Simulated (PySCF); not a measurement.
```csv
atom,x (Å),y (Å),z (Å)
C,3.5603,-1.5563,1.0225
C,2.4597,-0.6247,0.9965
C,1.5388,0.1537,0.9705
Si,0.1430,1.3519,0.9850
F,0.7276,2.7827,0.5013
C,-1.1706,0.8821,-0.3330
C,-2.2929,1.9210,-0.3436
C,-1.6914,-0.4803,0.0108
C,-0.9731,-1.6266,-0.6606
O,-2.6010,-0.6554,0.7875
H,3.8087,-1.8021,2.0544
H,4.4327,-1.1132,0.5437
H,3.2902,-2.4708,0.4955
H,-0.4185,1.5915,2.3023
H,-0.6842,0.8493,-1.3119
H,-2.9921,1.7123,-1.1523
H,-2.8426,1.8829,0.5938
H,-1.8964,2.9244,-0.4811
H,-1.2491,-1.6488,-1.7138
H,0.1029,-1.4868,-0.5889
H,-1.2607,-2.5696,-0.2024
```

Geometry: GFN2-xTB.

These are results of PBE0/pcSseg-1, SCF density, gas phase, non-relativistic (PySCF 2.14.0), not measurements.

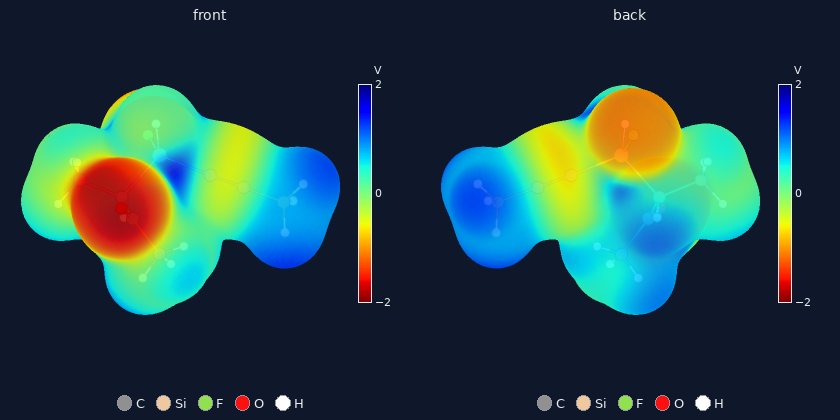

C7H11FOSi. The electrostatic potential painted on the density surface at 0.002 e/bohr³, seen from the front and from behind; red is negative and blue positive.

> Where is the surface potential most negative and most positive?

The most negative region (about −1.8 V, or −42 kcal/mol for a unit charge) lies over O10, the most positive (about +1.3 V, or +30 kcal/mol for a unit charge) over Si4, H11, H12 and H13. O10 is a likely acceptor of a hydrogen bond.

> What dipole moment does the calculation give?

Its dipole moment is 3.78 D.

Timing: the PBE0/pcSseg-1 NMR shielding run behind this (21 atoms in its input) took 2.1 min (wall time) on one thread of Arm Neoverse N1, with a peak memory of 1.1 GiB. The host was shared with other jobs, which can slow a run.
